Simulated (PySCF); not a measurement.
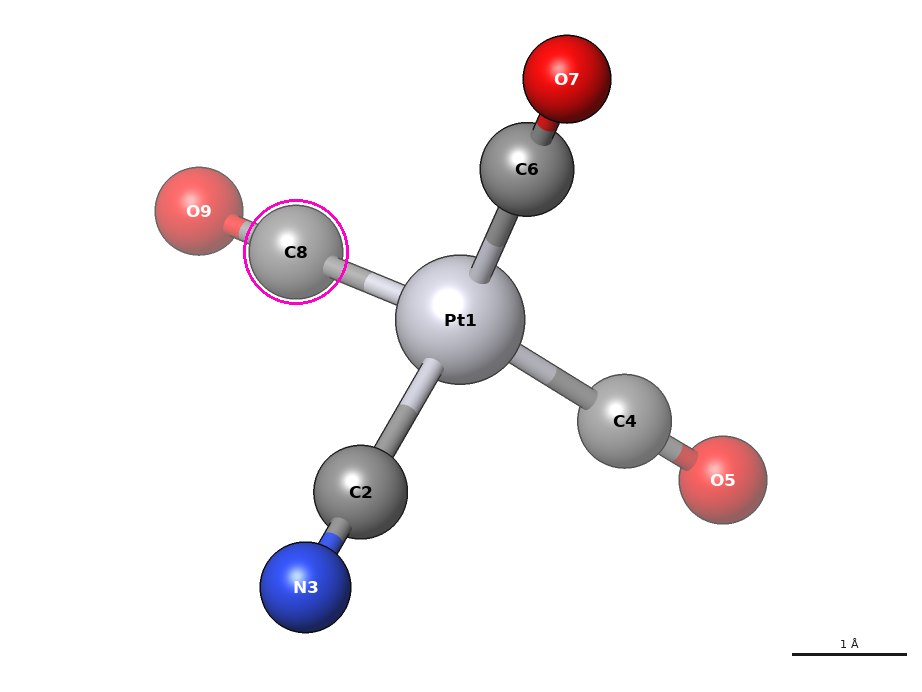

Orthographic view. Distant atoms are faded towards the background colour. The species has charge −1 and is a spin singlet. The geometry was computed by an optimisation with PBE0-D3(BJ)/def2-SVP. No frequency run is at hand to confirm it as a minimum.

Which atoms are bonded to the circled atom?

Answer. The circled atom is C8; it is bonded to Pt1, O9.

What is the shortest path along bonds from the circled atom to O5?

Answer. C8–Pt1–C4–O5, 3 bonds; through space the two are 4.27 Å apart.

Of Pt1 and C6, which is nearer the viewer?

Answer. C6; the bond to Pt1 points away from the viewer, so it looks shorter than its 1.94 Å.

Cost: the PBE0-D3(BJ)/def2-SVP geometry optimisation behind this needed 7.3 min of wall time on one thread of Intel Xeon at 2.5 GHz. Shared host.
